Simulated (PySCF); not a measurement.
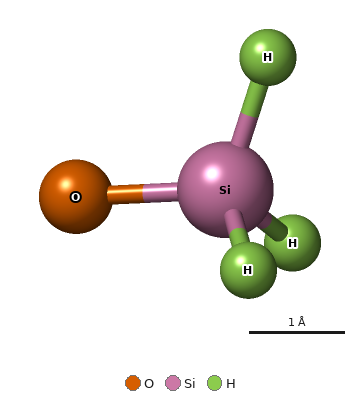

**Figure 1.** The structure as given in the input (ball-and-stick view, seen at a tilt).

## SiH₃O: single-point calculation

The run: single-point calculation of SiH₃O, multiplicity 2. Method and program: CAM-B3LYP/cc-pVTZ, UKS (PySCF 2.14.0).

The geometry was optimised with PBE0-D4/def2-TZVP.

The input (job.py):
```python
from pyscf import gto, dft

molecule = gto.M(
    atom='''
O        0.560220      -0.997418       0.520569
Si      -0.022243       0.351654      -0.245366
H       -1.123600       0.036460      -1.190964
H        1.045217       1.116974      -0.939150
H       -0.542092       1.124289       0.922206
''',
    max_memory=1860,
    basis='cc-pvtz',
    spin=1,
    verbose=3,
    charge=0,
)

ks = dft.UKS(molecule, xc='cam-b3lyp')
ks.grids.level = 5
ks.conv_tol = 1e-10
ks.kernel()
if not ks.converged:
    ks = ks.newton().run(ks.mo_coeff, ks.mo_occ)

e_final = ks.e_tot
print('E = %.10f Eh' % e_final)
```

Run on 1 thread of Arm Neoverse V1, 24 GiB of memory available, shared host.

Run as:
```bash
OMP_NUM_THREADS=1 python job.py
```

The program's output:
```
WARN: HOMO -0.355892599075125 >= LUMO -0.355892599075124

converged SCF energy = -366.482445811954  <S^2> = 0.75447679  2S+1 = 2.0044718
E = -366.4824458120 Eh
```

Key numbers:

- outcome: converged
- total energy: −366.482446 hartree
- basis functions: 106
- ⟨S²⟩: 0.754
- dipole moment: 1.63 D
- wall time: 57 s
- peak memory: 0.54 GiB
